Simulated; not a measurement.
# A series on the Cu3Au structure: Tl3C, Tl3Ge, Tl3Sn: table of relaxed lattice constants and trends in Python

Wanted for a series on the Cu3Au structure: Tl3C, Tl3Ge, Tl3Sn: a table of relaxed lattice constants and trends.

Computed with an electronic-structure code, driven from Python. Level of theory: DFT PBE, plane waves, PAW.

### Step 1. The system

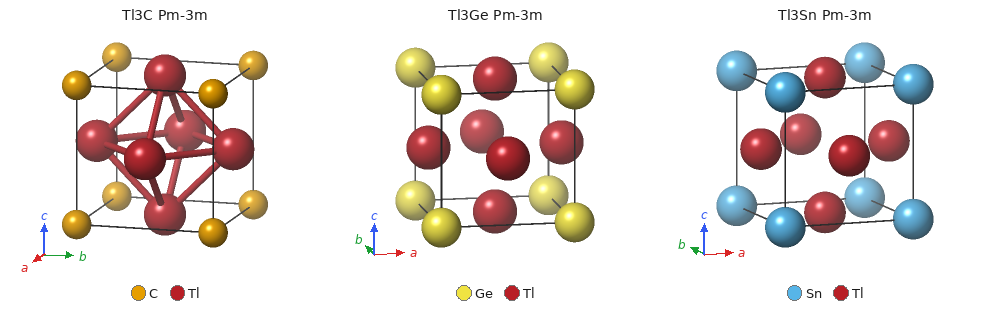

The starting structures, one conventional cell each, each at its own scale.

No structure file is read: the coordinates are typed or built in the script.

### Step 2. The code

The input, series_tl3c.py:

```python
'''A chemical series on the Cu3Au structure: relaxed cells and their trends.'''

import warnings

import dft as az
import matplotlib.pyplot as plt
import numpy as np

FUNCTIONAL = 'pbe'
CUTOFF_EV = 470
K_SPACING = 0.33
SMEARING = 'cold'
SIGMA = 0.05


def cu3au(a_site, b_site, a):
    return (
        az.Lattice.cubic(a)
        .space_group(221)
        .atom(a_site, (0, 0, 0))
        .atom(b_site, (0, 0.5, 0.5))
    )


def compute(name, crystal):
    calc = (
        crystal.calculation()
        .functional(FUNCTIONAL)
        .basis(CUTOFF_EV)
        .kpoints(spacing=K_SPACING)
        .occupations(SMEARING, width=SIGMA)
        .stress()
        .band_table()
    )
    calc = calc.relax(force_tolerance=0.03, max_steps=60, cell=True)
    return calc.run(threads=1, backend='cpu')


def volume_per_atom(outcome):
    return abs(np.linalg.det(outcome.lattice.cell_ang)) / len(outcome.lattice.sites)

# rough a for each member; the cell is relaxed
warnings.simplefilter('ignore', az.DeckWarning)

phases = {}
phases['Tl3C'] = cu3au('C', 'Tl', 4.02)
phases['Tl3Ge'] = cu3au('Ge', 'Tl', 4.82)
phases['Tl3Sn'] = cu3au('Sn', 'Tl', 5.16)

done = {name: compute(name, crystal) for name, crystal in phases.items()}

rows = [(name, float(np.linalg.norm(o.lattice.cell_ang[0])), volume_per_atom(o)) for name, o in done.items()]
print('  compound       a (A)  V (A^3/atom)')
for row in rows:
    print(f'{str(row[0]):>10}  {row[1]:10.3f}  {row[2]:12.3f}')
plt.figure(figsize=(4.5, 3))
plt.bar([row[0] for row in rows], [row[1] for row in rows])
plt.ylabel('a (A)')
plt.tight_layout()
plt.savefig('series.png', dpi=100)
```

### Step 3. What the engine is handed

The engine receives this input (first run):

```yaml
crystal:
  lattice:
    bravais: cubic
    a: 4.02
  space_group: 221
  atoms:
    - { symbol: C, position: [0.0, 0.0, 0.0] }
    - { symbol: Tl, position: [0.0, 0.5, 0.5] }
basis:
  ecutwfc: 470.0
kpoints:
  mp_grid:
    kspacing: 0.33
hamiltonian:
  xc: pbe
scf:
  occupations:
    method: cold
    width: 0.05
relax:
  f_tol: 0.03
  max_steps: 60
  cell: {}
output:
  stress: true
  eigenvalues: true
```

### Step 4. Launch

Run with:

```bash
$ python series_tl3c.py
```

Log:

```text
  compound       a (A)  V (A^3/atom)
      Tl3C       4.606        24.425
     Tl3Ge       4.818        27.959
     Tl3Sn       4.945        30.223
```

It took 42 s on 1 thread of Arm Neoverse V1, shared host; peak memory 0.53 GiB.

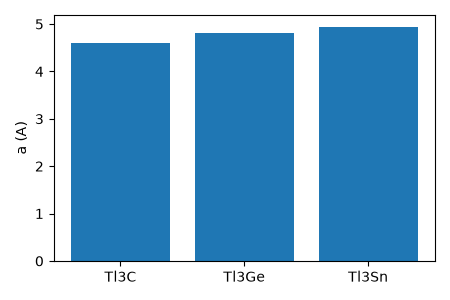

series.png, as the script drew it.

### Step 5. Inputs of later runs

The engine's inputs for the other runs:

Run 2, against run 1:

```diff
@@ -4 +4 @@
-    a: 4.02
+    a: 4.82
@@ -7 +7 @@
-    - { symbol: C, position: [0.0, 0.0, 0.0] }
+    - { symbol: Ge, position: [0.0, 0.0, 0.0] }
```

Run 3, against run 1:

```diff
@@ -4 +4 @@
-    a: 4.02
+    a: 5.16
@@ -7 +7 @@
-    - { symbol: C, position: [0.0, 0.0, 0.0] }
+    - { symbol: Sn, position: [0.0, 0.0, 0.0] }
```

Lines on the test bed's own set-up are left out of the output.

### Step 6. Run by run

The 3 runs, in the order started:

| run | system | energy (eV/atom) | final volume (Å³/atom) | pressure (GPa) | SCF cycles in all | CPU time (s) |
| --- | --- | --- | --- | --- | --- | --- |
| 1 | Tl3C (4 atoms) | -8644.4269 | 24.42 | 0.03 | 50 | 13 |
| 2 | Tl3Ge (4 atoms) | -9656.6275 | 27.96 | -0.01 | 15 | 7.2 |
| 3 | Tl3Sn (4 atoms) | -10089.0638 | 30.22 | -0.02 | 32 | 19 |

Energies are free energies F = E - TS of the smeared occupations. Totals carry meaning only in balanced differences at one level of theory.

### Step 7. How the relaxation of run 1 went

The steps of the relaxation:

| step | energy from step 1 (eV/cell) | largest force component (eV/Å) | pressure (GPa) | volume (Å³) |
| --- | --- | --- | --- | --- |
| 1 | 0.0000 | 0.0000 | 47.46 | 64.96 |
| 2 | -2.0252 | 0.0000 | 21.07 | 74.94 |
| 3 | -2.9003 | 0.0000 | 7.44 | 85.36 |
| 4 | -3.1047 | 0.0000 | 2.35 | 92.35 |
| 5 | -3.1358 | 0.0000 | -0.22 | 97.60 |
| 6 | -3.1362 | 0.0000 | -0.02 | 97.07 |
| 7 | -3.1643 | 0.0000 | 0.26 | 97.07 |
| 8 | -3.1648 | 0.0000 | 0.03 | 97.70 |
| 9 | -3.1649 | 0.0000 | 0.03 | 97.70 |

Step 1 is the start. Steps 7, 9 each repeat the geometry before them on a plane-wave basis chosen anew, so the energy can jump there without any move.

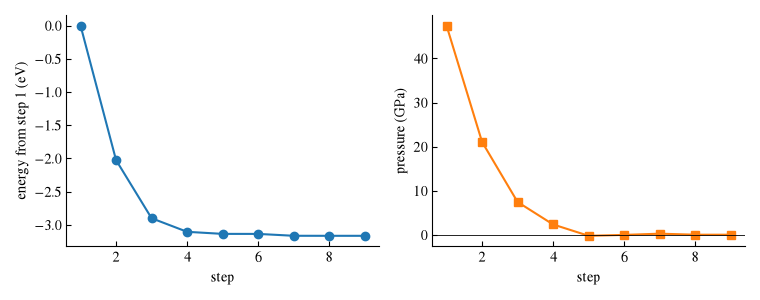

Energy and pressure along the relaxation.

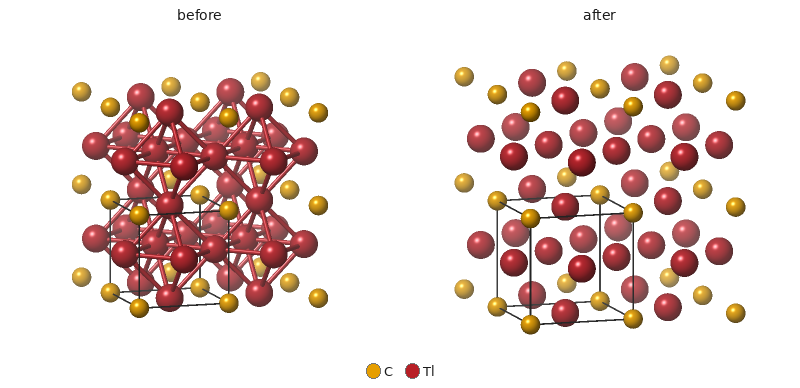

Before and after, at one scale.

|  | before | after | change |
| --- | --- | --- | --- |
| a (Å) | 4.020 | 4.606 | +14.6 % |
| b (Å) | 4.020 | 4.606 | +14.6 % |
| c (Å) | 4.020 | 4.606 | +14.6 % |
| volume (Å³/atom) | 16.24 | 24.42 | +50.4 % |
| shortest distance (Å) | 2.843 | 3.257 | +14.6 % |
| space group (0.01 Å) | Pm-3m | Pm-3m | same |

Forces and stress were held to the start's 48 operations: a distortion of lower symmetry was not tested.

### Step 8. Path of the relaxation of run 2

Relaxation path:

```csv
step,E - E(step 1) (eV/cell),largest force component (eV/Å),pressure (GPa),volume (Å³)
1,0.0000,0.0000,-0.05,111.98
2,0.0000,0.0000,-0.01,111.83
3,0.0000,0.0000,-0.01,111.83
```

Step 1 is the start. Step 3 repeats the geometry before it on a plane-wave basis chosen anew for that cell, so its energy need not be comparable with the rows above.

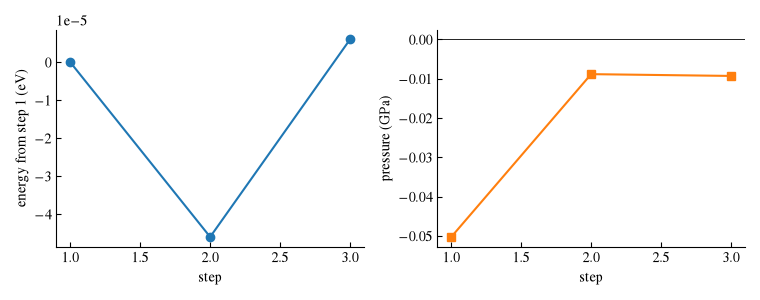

Energy and pressure along the relaxation.

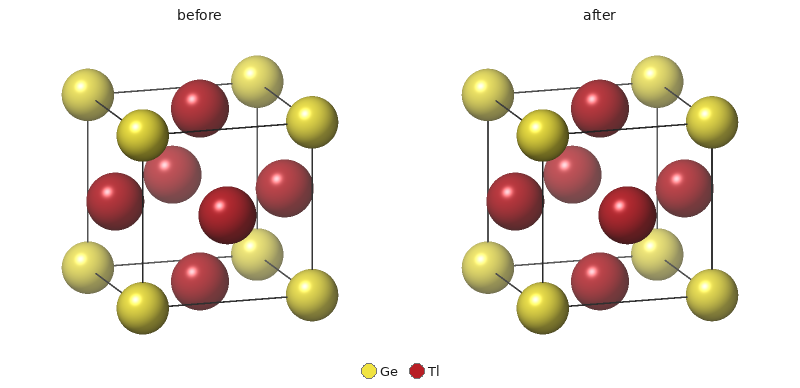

The structure before (left) and after (right) the relaxation, drawn at the same scale. The change is too small to see at this scale.

|  | before | after | change |
| --- | --- | --- | --- |
| a (Å) | 4.820 | 4.818 | 0.0 % |
| b (Å) | 4.820 | 4.818 | 0.0 % |
| c (Å) | 4.820 | 4.818 | 0.0 % |
| volume (Å³/atom) | 28.00 | 27.96 | -0.1 % |
| shortest distance (Å) | 3.408 | 3.407 | 0.0 % |
| space group (0.01 Å) | Pm-3m | Pm-3m | same |

The run keeps the 48 symmetry operations of the start, so it could not have lowered the symmetry.

### Step 9. Summary of results

```
                                  quantity                 value
                             runs compared                     3
 Tl3C (run 1): relaxed volume, space group  24.42 Å³/atom, Pm-3m
Tl3Ge (run 2): relaxed volume, space group  27.96 Å³/atom, Pm-3m
Tl3Sn (run 3): relaxed volume, space group  30.22 Å³/atom, Pm-3m
```

What this shows: From smallest to largest: Tl3C (24.42 Å³), Tl3Ge (27.96 Å³) and Tl3Sn (30.22 Å³). The largest is 24 % above the smallest. In run 1, over 6 moves the cell grew by 50.4 % in volume, and the space group stayed Pm-3m. In run 2, over 1 move the cell shrank by 0.1 % in volume, and the space group stayed Pm-3m. For the metals among these cells the mesh is coarse, so their volumes and pressures are rough. Spin-orbit coupling, which matters for elements this heavy, is left out. The cells are built on a prototype by substitution; a member may or may not take this structure in nature. Whether this is the phase that is stable at ambient conditions was not tested.
